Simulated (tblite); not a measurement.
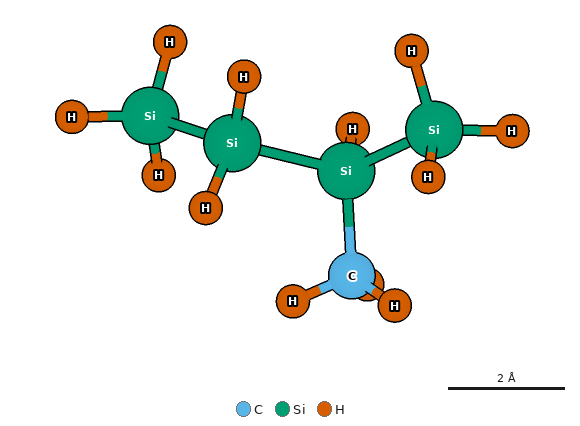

This is the input geometry for a relaxation of CH₁₂Si₄. A ball-and-stick model, seen at a tilt.

Level of theory: tblite 0.8.0, GFN2-xTB geometry optimisation, gas phase.

```xyz
17

C    -0.7916    1.9778   -0.4230
Si   -0.6712    0.1346   -0.4735
Si   -2.4978   -0.8850    0.3204
Si    0.9960   -0.5382    0.8709
Si    2.8429   -0.6480   -0.3415
H    -0.7604    2.3608   -1.4764
H    -1.7180    2.3433    0.0805
H     0.1281    2.3911    0.0728
H    -0.3858   -0.3050   -1.8320
H    -3.6471   -0.7452   -0.5849
H    -2.1391   -2.3051    0.5050
H    -2.7857   -0.3487    1.6562
H     1.1407    0.3836    2.0061
H     0.6238   -1.8650    1.4209
H     2.7567   -1.7707   -1.2658
H     2.9163    0.5822   -1.1265
H     3.9851   -0.7505    0.5809
```

> Predict the outcome.

The energy falls by 58.8 kJ/mol in 105 geometry steps. H6 moves most after the best rigid fit: 0.98 Å. By element the largest moves are H 0.98 Å, Si 0.33 Å, C 0.08 Å. Near-neighbour distances that change, for instance: Si4–Si5 2.212 → 2.315 Å, Si2–Si4 2.245 → 2.334 Å, Si2–Si3 2.237 → 2.323 Å, C1–Si2 1.848 → 1.910 Å. Among the angles between lasting bonds that change: Si3–Si2–Si4 104.9° → 119.2°, Si2–Si4–Si5 107.9° → 116.5°, Si4–Si5–H17 107.9° → 115.4°. Among other motions, groups turn about C1–Si2 by about 50°.

History of the run:

```csv
step,"E − E(0), kJ/mol"
0,0.00
1,-12.79
2,-18.20
3,-21.66
4,-27.86
5,-31.82
6,-34.61
7,-37.45
8,-40.21
9,-42.66
10,-44.42
15,-47.41
20,-50.12
25,-51.63
30,-53.24
35,-54.01
40,-54.24
45,-54.53
50,-54.87
55,-55.14
60,-55.23
65,-55.40
70,-55.81
75,-56.51
80,-57.64
85,-58.28
90,-58.63
95,-58.77
100,-58.82
105,-58.84
```

The structure at the end:

```xyz
17

C    -0.8470    1.9198   -0.4372
Si   -0.7426    0.0135   -0.3739
Si   -2.8104   -0.8398    0.2539
Si    1.1479   -0.5502    0.8725
Si    3.1601   -0.6002   -0.2709
H    -1.6495    2.2549   -1.0881
H    -1.0302    2.3369    0.5493
H     0.0766    2.3547   -0.8091
H    -0.4858   -0.3829   -1.7802
H    -3.8926   -0.5777   -0.7007
H    -2.7476   -2.2959    0.4079
H    -3.2699   -0.3052    1.5395
H     1.2658    0.3624    2.0254
H     0.9120   -1.8570    1.5131
H     3.1834   -1.6878   -1.2534
H     3.3707    0.6420   -1.0217
H     4.3521   -0.7752    0.5636
```

The end point in the same view:

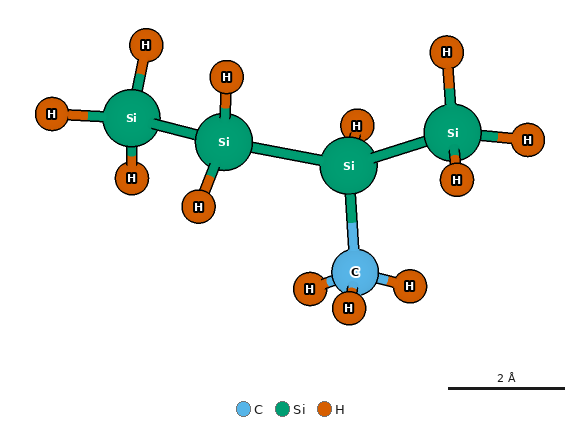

Timing: the GFN2-xTB geometry optimisation behind this (17 atoms in its input) took 3.2 s of wall time on one thread of Intel Xeon at 2.5 GHz, with a peak memory of 0.18 GiB. The host was shared, so the time is rough.
